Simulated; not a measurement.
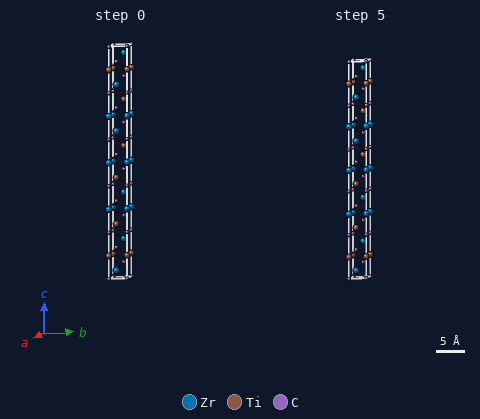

The structure of solid Zr₃Ti₂C₅ (a generated structure, set up in R-3m) (coarse preliminary run) before (left) and after (right) a relaxation, at one scale.

The picture is a ball-and-stick view of the conventional cell (3 times the calculation's cell), seen slightly off an axis. Lengths and directions refer to the drawn axes.

The calculation used an electronic-structure code, DFT PBE, scalar-relativistic, plane waves, PAW. (plane-wave cutoff 420 eV; k-point mesh 6 × 6 × 6; occupations gaussian; smearing width 0.1 eV; no spin polarisation; cell and atoms relaxed; force threshold 0.04 eV/Å; at most 70 steps)

Describe what moved and what it gained.

After 4 accepted moves (5 points after the start) the energy has fallen by 271 meV per atom. The largest force component goes from 0.76 to 0.012 eV/Å. The pressure goes from −27.84 to −0.21 GPa. The SCF was repeated once at an unchanged geometry on a basis and grid sized afresh for the cell, which shifted the energy by 1.4 meV per atom at most. The largest moves relative to the cell, 0.13 Å, are those of C atoms. Largest moves by element: C 0.13 Å, Zr 0.06 Å, Ti 0.03 Å. The drawn cell changes as follows: a = b 3.435 → 3.244 Å (−5.6 %), c 42.075 → 39.282 Å (−6.6 %); the volume changes by −16.8 %. Near-neighbour distances that change, for instance: Ti–Zr 3.435 → 3.193 Å, C–Ti 2.429 → 2.230 Å, Zr–Zr 3.435 → 3.244 Å, Zr–Zr 3.435 → 3.326 Å. Bond angles that change, for instance: Zr–C–Ti 180.0° → 176.6°, C–Ti–C 90.0° → 93.3°, C–Ti–C 90.0° → 86.7°. The space group stays R-3m (No. 166).

Time and hardware: the PBE cell relaxation behind this (10 atoms in its input) took 56 s of wall time on 4 threads of Intel Xeon at 2.5 GHz (Skylake/Cascade Lake), with a peak memory of 0.69 GiB. The command was `dft run input.yaml --threads 4 --pin off --max-ram 8192MiB --backend cpu --events-out ev --progress --plain --runs-dir out`. The host was shared, so the time is rough. The program was a development build.
